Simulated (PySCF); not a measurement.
**C₅H₁₁FOSi₃: density, localisation and related maps**

```yaml
atoms:
  - { symbol: C, position_ang: [2.0909, 1.2371, -0.6150] }
  - { symbol: C, position_ang: [1.4475, 0.2181, -0.0604] }
  - { symbol: C, position_ang: [2.1846, -0.8981, 0.6165] }
  - { symbol: Si, position_ang: [-0.4395, 0.0117, -0.1293] }
  - { symbol: C, position_ang: [-1.2495, 1.6802, -0.5776] }
  - { symbol: C, position_ang: [-0.9268, 2.9016, -0.1883] }
  - { symbol: F, position_ang: [-2.3531, 1.5331, -1.3666] }
  - { symbol: Si, position_ang: [-1.3039, -1.9119, -1.1933] }
  - { symbol: O, position_ang: [-1.8020, -2.3479, 0.3338] }
  - { symbol: Si, position_ang: [-1.5013, -1.2675, 1.5556] }
  - { symbol: H, position_ang: [3.1678, 1.3178, -0.5938] }
  - { symbol: H, position_ang: [1.5680, 2.0346, -1.1140] }
  - { symbol: H, position_ang: [3.2620, -0.7688, 0.5321] }
  - { symbol: H, position_ang: [1.9183, -0.9399, 1.6720] }
  - { symbol: H, position_ang: [1.9093, -1.8533, 0.1712] }
  - { symbol: H, position_ang: [-1.4911, 3.7700, -0.4876] }
  - { symbol: H, position_ang: [-0.0732, 3.0530, 0.4444] }
  - { symbol: H, position_ang: [-0.4038, -2.9781, -1.6351] }
  - { symbol: H, position_ang: [-2.5013, -1.8826, -2.0259] }
  - { symbol: H, position_ang: [-2.7992, -0.8943, 2.1136] }
  - { symbol: H, position_ang: [-0.7123, -1.9980, 2.5474] }
```

Geometry: GFN2-xTB.

All numbers below come from PBE0/pcSseg-1, SCF density, gas phase, non-relativistic (PySCF 2.14.0).

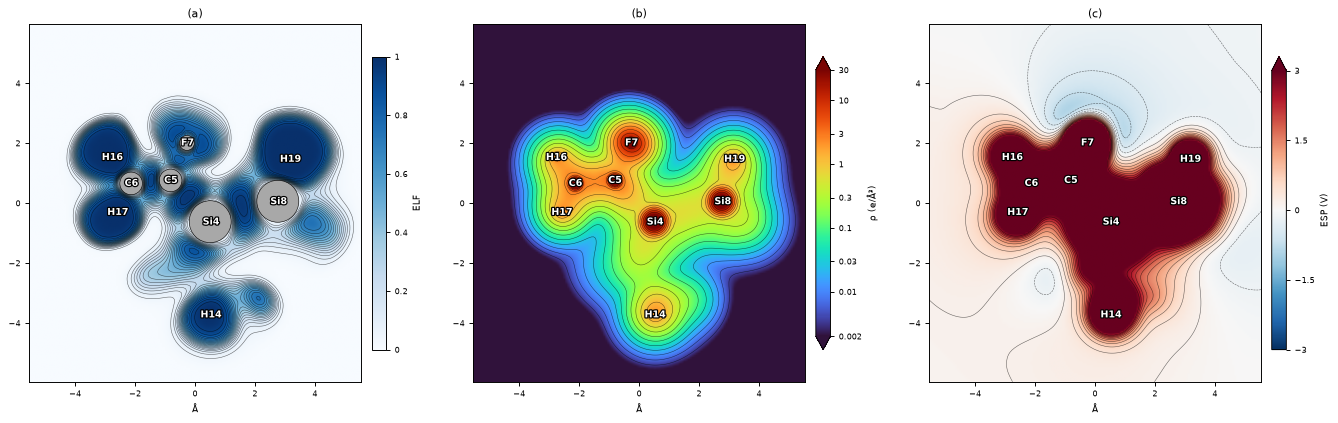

Figure 1. (a) electron localisation function; (b) electron density; (c) molecular electrostatic potential on the plane of atoms H16, C6 and H17. Grey discs cover the atomic cores in the ELF map.

What does the map show?

- Atoms in the plane: Si, C, F and H.
- C–C (1.32 Å): ρ at the midpoint is about 2.4 e/Å³; the ELF peaks at about 0.95 between the atoms (a multiple bond).
- C–F (1.36 Å): ρ at the midpoint is about 2.1 e/Å³, with its minimum of 1.7 e/Å³ about 0.5 Å from C; the ELF peaks at about 0.85 between the atoms (a polar covalent bond).
- C–Si (1.91 Å): the density is about 0.91 e/Å³ at the midpoint; the ELF peaks at about 1 between the atoms (a covalent bond).
- Si–Si (2.36 Å): the density is about 0.6 e/Å³ at the midpoint; the ELF peaks at about 0.95 between the atoms; a shared electron pair.
- C–H (1.07 Å): ρ at the midpoint is about 2 e/Å³; the ELF climbs to about 1 towards the hydrogen, as it does in any bond to H; a covalent bond by its length.
- The ELF also peaks beside F7, away from the bonds: lone-pair regions.
- In this plane, outside the dense part of the molecule, the potential is most negative (−0.9 V) near F7.

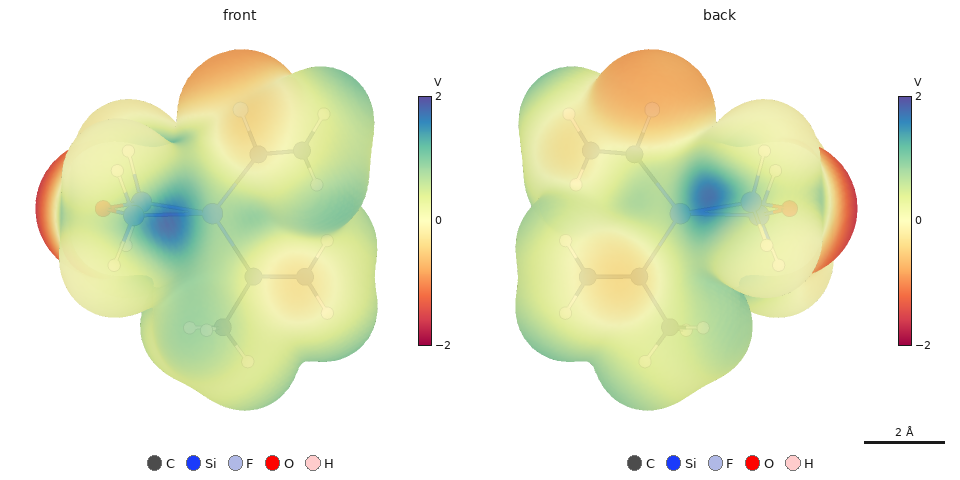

Figure 2. The electrostatic potential painted on the density surface at 0.002 e/bohr³, seen from the front and from behind; red is negative and blue positive.

Describe the electrostatic potential map.

The most negative region (about −1.5 V, or −35 kcal/mol for a unit charge) lies over O9, the most positive (about +1.7 V, or +39 kcal/mol for a unit charge) over Si8 and Si10. O9 is a likely acceptor of a hydrogen bond.

How polar is the molecule by this calculation?

Its dipole moment is 2.98 D.

Time and hardware: the PBE0/pcSseg-1 NMR shielding run behind this (21 atoms in its input) took 2.3 min (wall time) on one thread of Arm Neoverse N1, with a peak memory of 1.2 GiB. The host was shared with other jobs, which can slow a run.
